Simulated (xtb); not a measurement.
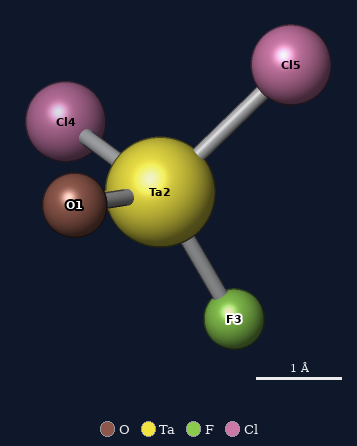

Figure 1. The structure as given in the input (ball-and-stick view, seen at a tilt; atoms are numbered from 1 in the order of the input). Sticks mark near contacts.

TaCl₂OF: geometry relaxation (part 1 of 2)

TaCl₂OF, SMILES [O]=[Ta]([F])([Cl])[Cl], computed with GFN2-xTB (xtb 6.7.1).

The geometry comes from this level: GFN2-xTB.

The input (geom.xyz):
```
5

O     -0.20661000    -0.19802000     1.81570000
Ta     0.07428000    -0.08859000     0.15000000
F      1.48877000    -1.05078000    -0.57799000
Cl    -1.73980000    -0.68696000    -0.96334000
Cl     0.38336000     2.02435000    -0.42436000
```

Machine: 1 thread of Intel Xeon @ 2.70GHz, 189 GiB of memory available, shared host.

Run as:
```bash
xtb geom.xyz -o vtight --gfn 2 --chrg 0 | tee out.txt
```

What the program printed:
```
* xtb version 6.7.1
   ID    Z sym.   atoms
    1    8 O      1
    2   73 Ta     2
    3    9 F      3
    4   17 Cl     4, 5

           -------------------------------------------------
          |                Calculation Setup                |
           -------------------------------------------------

          program call               : xtb geom.xyz -o vtight --gfn 2 --chrg 0
          coordinate file            : geom.xyz
          omp threads                :                     1

           -------------------------------------------------
          |                 G F N 2 - x T B                 |
           -------------------------------------------------

      * Hamiltonian:
        H0-scaling (s, p, d)           1.850000    2.230000    2.230000
        zeta-weighting                 0.500000
      * Dispersion:
        s8                             2.700000
        a1                             0.520000
        a2                             5.000000
        s9                             5.000000
      * Repulsion:
        kExp                           1.500000    1.000000
        rExp                           1.000000
      * Coulomb:
        alpha                          2.000000
        third order                    shell-resolved
        anisotropic                    true
        a3                             3.000000
        a5                             4.000000
        cn-shift                       1.200000
        cn-exp                         4.000000
        max-rad                        5.000000

          ...................................................
          :                      SETUP                      :
          :.................................................:
          :  # basis functions                  38          :
          :  # atomic orbitals                  35          :
          :  # shells                           13          :
          :  # electrons                        32          :
          :  max. iterations                   250          :
          :  Hamiltonian                  GFN2-xTB          :
          :  restarted?                      false          :
          :  GBSA solvation                  false          :
          :  PC potential                    false          :
          :  electronic temp.          300.0000000     K    :
          :  accuracy                    1.0000000          :
          :  -> integral cutoff          0.2500000E+02      :
          :  -> integral neglect         0.1000000E-07      :
          :  -> SCF convergence          0.1000000E-05 Eh   :
          :  -> wf. convergence          0.1000000E-03 e    :
          :  Broyden damping             0.4000000          :
          :  net charge                          0          :
          :  unpaired electrons                  0          :
          ...................................................

 iter      E             dE          RMSdq      gap      omega  full diag
   1    -19.9316240 -0.199316E+02  0.805E+00    3.08       0.0  T
   2    -20.0287143 -0.970903E-01  0.934E+00    4.39       1.0  T
   3    -20.0722322 -0.435179E-01  0.755E+00    3.89       1.0  T
   4    -20.0733937 -0.116147E-02  0.366E+00    4.02       1.0  T
   5    -20.0799238 -0.653018E-02  0.121E+00    3.71       1.0  T
   6    -20.0798877  0.361390E-04  0.820E-01    3.86       1.0  T
   7    -20.0802493 -0.361621E-03  0.329E-01    3.80       1.0  T
   8    -20.0803076 -0.583035E-04  0.735E-02    3.77       1.0  T
   9    -20.0803118 -0.414277E-05  0.687E-02    3.78       1.0  T
  10    -20.0803130 -0.121040E-05  0.105E-02    3.78       4.3  T
  11    -20.0803130 -0.247080E-07  0.862E-03    3.78       5.2  T
  12    -20.0803130 -0.292208E-07  0.871E-04    3.78      51.4  T
  13    -20.0803130  0.483421E-09  0.143E-03    3.78      31.3  T
  14    -20.0803130 -0.128147E-08  0.238E-04    3.78     187.7  T

   *** convergence criteria satisfied after 14 iterations ***

         #    Occupation            Energy/Eh            Energy/eV
      -------------------------------------------------------------
         1        2.0000           -1.1344837             -30.8709
       ...           ...                  ...                  ...
        10        2.0000           -0.4939583             -13.4413
        11        2.0000           -0.4898887             -13.3305
        12        2.0000           -0.4869833             -13.2515
        13        2.0000           -0.4821635             -13.1203
        14        2.0000           -0.4671732             -12.7124
        15        2.0000           -0.4638792             -12.6228
        16        2.0000           -0.4581628             -12.4672 (HOMO)
        17                         -0.3192398              -8.6870 (LUMO)
        18                         -0.3111708              -8.4674
        19                         -0.2564455              -6.9782
        20                         -0.2401775              -6.5356
        21                         -0.2126875              -5.7875
       ...                                ...                  ...
        35                          0.9406275              25.5958
      -------------------------------------------------------------
                  HL-Gap            0.1389230 Eh            3.7803 eV
             Fermi-level           -0.3887013 Eh          -10.5771 eV

 SCC (total)                   0 d,  0 h,  0 min,  0.014 sec
 SCC setup                      ...        0 min,  0.000 sec (  0.813%)
 Dispersion                     ...        0 min,  0.000 sec (  0.223%)
 classical contributions        ...        0 min,  0.000 sec (  0.105%)
 integral evaluation            ...        0 min,  0.002 sec ( 15.952%)
 iterations                     ...        0 min,  0.007 sec ( 55.104%)
 molecular gradient             ...        0 min,  0.004 sec ( 26.679%)
 printout                       ...        0 min,  0.000 sec (  1.008%)

         :::::::::::::::::::::::::::::::::::::::::::::::::::::
         ::                     SUMMARY                     ::
         :::::::::::::::::::::::::::::::::::::::::::::::::::::
         :: total energy             -20.043019454007 Eh    ::
         :: gradient norm              0.000192012616 Eh/a0 ::
         :: HOMO-LUMO gap              3.780286415555 eV    ::
         ::.................................................::
         :: SCC energy               -20.080311204836 Eh    ::
         :: -> isotropic ES            0.077088201932 Eh    ::
         :: -> anisotropic ES          0.003467027445 Eh    ::
         :: -> anisotropic XC         -0.002039922022 Eh    ::
         :: -> dispersion             -0.004285613807 Eh    ::
         :: repulsion energy           0.037291750829 Eh    ::
         :: add. restraining           0.000000000000 Eh    ::
         :: total charge              -0.000000000000 e     ::
         :::::::::::::::::::::::::::::::::::::::::::::::::::::

      -----------------------------------------------------------
     |                   =====================                   |
     |                        A N C O P T                        |
     |                   =====================                   |
     |               Approximate Normal Coordinate               |
     |                Rational Function Optimizer                |
      -----------------------------------------------------------
      -----------------------------------------------------------
     |                   =====================                   |
     |                        A N C O P T                        |
     |                   =====================                   |
     |               Approximate Normal Coordinate               |
     |                Rational Function Optimizer                |
      -----------------------------------------------------------

          ...................................................
          :                      SETUP                      :
          :.................................................:
          :   optimization level         verytight          :
          :   max. optcycles                   200          :
          :   ANC micro-cycles                  20          :
          :   degrees of freedom                 9          :
          :.................................................:
          :   RF solver                   davidson          :
          :   write xtbopt.log                true          :
          :   linear?                        false          :
          :   energy convergence         0.1000000E-06 Eh   :
          :   grad. convergence          0.2000000E-03 Eh/α :
          :   maxmium RF displ.          1.0000000          :
          :   Hlow (freq-cutoff)         0.1000000E-01      :
          :   Hmax (freq-cutoff)         5.0000000          :
          :   S6 in model hess.         20.0000000          :
          ...................................................

generating ANC from exact Hessian ...
Using Lindh-Hessian (1995)
 Shifting diagonal of input Hessian by    8.2135246275622398E-003
 Lowest  eigenvalues of input Hessian
    0.000000    0.000000    0.000000    0.000000    0.000000    0.000000
    0.010000    0.013454    0.017464    0.019671    0.050558    0.131787
    0.187469    0.614852    1.253492
 Highest eigenvalues
    0.019671    0.050558    0.131787    0.187469    0.614852    1.253492

........................................................................
.............................. CYCLE    1 ..............................
........................................................................

 iter      E             dE          RMSdq      gap      omega  full diag
   1    -20.0803130 -0.200803E+02  0.968E-05    3.78       0.0  T
   2    -20.0803130 -0.441958E-11  0.330E-05    3.78    1356.3  T
   3    -20.0803130 -0.163780E-11  0.436E-05    3.78    1025.7  T
     SCC iter.                  ...        0 min,  0.002 sec
     gradient                   ...        0 min,  0.003 sec
 * total energy  :   -20.0430195 Eh     change       -0.7719692E-10 Eh
   gradient norm :     0.0001918 Eh/α   predicted     0.0000000E+00 (-100.00%)
   displ. norm   :     0.0069901 α      lambda       -0.4241268E-06
   maximum displ.:     0.0050866 α      in ANC's #1, #3, #4, ...

   *** GEOMETRY OPTIMIZATION CONVERGED AFTER 1 ITERATIONS ***

------------------------------------------------------------------------
 total energy gain   :        -0.0000000 Eh       -0.0000 kcal/mol
 total RMSD          :         0.0000000 a0        0.0000 Å
 total power (kW/mol):        -0.0000002 (step)   -0.0000 (real)
------------------------------------------------------------------------

 ANCopt (total)                0 d,  0 h,  0 min,  0.009 sec
 optimizer setup                ...        0 min,  0.000 sec (  1.164%)
 model hessian                  ...        0 min,  0.000 sec (  1.526%)
 ANC generation                 ...        0 min,  0.000 sec (  1.071%)
 coordinate transformation      ...        0 min,  0.000 sec (  0.197%)
 single point calculation       ...        0 min,  0.008 sec ( 92.546%)
 optimization log               ...        0 min,  0.000 sec (  1.147%)
 hessian update                 ...        0 min,  0.000 sec (  0.011%)
 rational function              ...        0 min,  0.000 sec (  1.217%)

================
 final structure:
================
```

Cost: the xtb run behind this (5 atoms in its input) took 0.07 s (wall time) on one thread of Intel Xeon at 2.7 GHz. The machine was shared with other jobs.
